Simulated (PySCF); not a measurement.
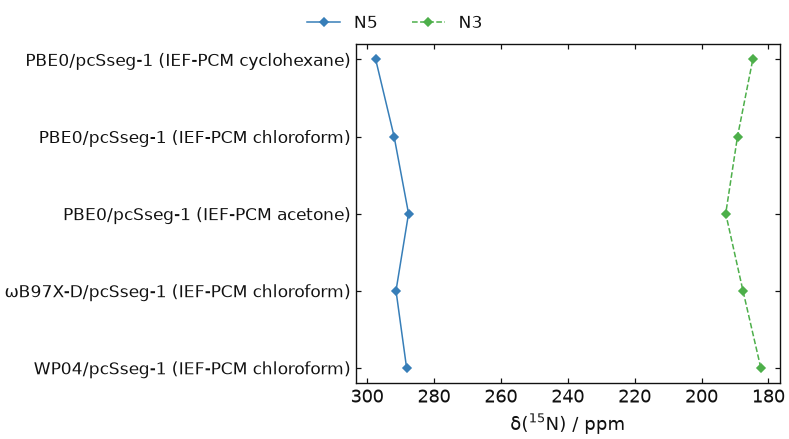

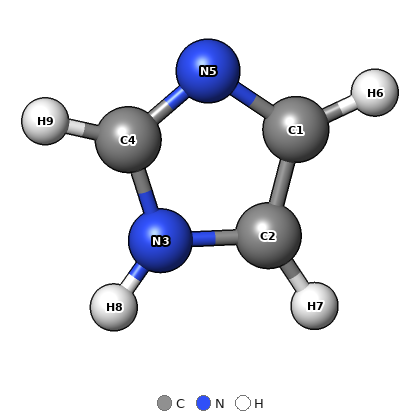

GIAO ¹⁵N shifts of C₃H₄N₂ (1H-imidazole), SMILES c1c[nH]cn1 at several levels, one geometry, PySCF 2.14.0, at a PBE0-D3(BJ)/def2-SVP geometry (no frequency check); values of one conformer, averaged over methyl-type rotors and exact or near symmetry; each against NH₃ at the same level (¹⁵N: a single molecule, while the usual scales start at liquid NH₃ or nitromethane; multiply bonded nitrogen can come out tens of ppm too deshielded).

**How much does each signal move over these levels?**

| atoms | lowest | highest | spread (ppm) |
| --- | --- | --- | --- |
| N5 | 287.6 | 297.4 | 9.8 |
| N3 | 182.3 | 192.8 | 10.5 |

**Do all levels give the signals in the same order?**

Yes, the order of the signals is the same at every level.

Timing: 5 timed runs behind this (inputs of 9 atoms) took 14 to 19 s of wall time each (median 16 s), on one thread of Intel Xeon at 2.5 GHz. The hosts were shared, so the times are rough.
